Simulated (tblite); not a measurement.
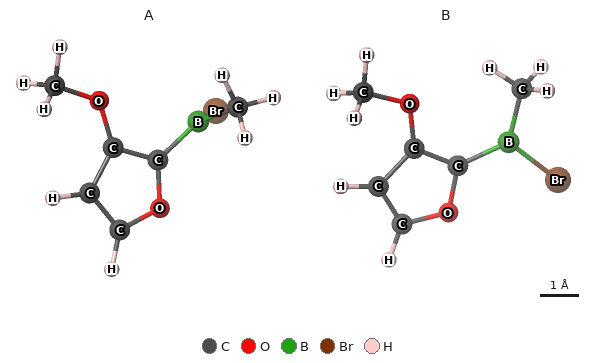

Two geometries of C6H8BBrO2, drawn at one scale. One is the start of a relaxation, the other its converged end. A ball-and-stick model, seen at a tilt.

Computed with GFN2-xTB geometry optimisation, gas phase (tblite 0.8.0). 

**Which geometry has the lower energy?**

Structure B is the relaxed one. The largest move after the best rigid fit is that of the Br atom, 2.63 Å. Largest moves by element: Br 2.63 Å, H 1.29 Å, B 0.74 Å, C 0.67 Å, O 0.51 Å. Some distances before and after: B–Br 2.024 → 1.890 Å, C–O 1.313 → 1.372 Å, B–C 1.558 → 1.520 Å, C–H 1.131 → 1.094 Å. Among the angles between lasting bonds that change: C–O–C 126.9° → 116.6°, O–C–H 126.6° → 117.5°, C–C–B 124.0° → 132.0°. Among other motions, torsion angles change about B–C by about 75°, B–C by about 70°. After 115 geometry steps the energy has fallen by 109.8 kJ/mol.

Timing: the GFN2-xTB geometry optimisation behind this (18 atoms in its input) took 4.5 s (wall time) on one thread of Intel Xeon at 2.5 GHz, with a peak memory of 0.18 GiB. The host was shared with other jobs, which can slow a run.
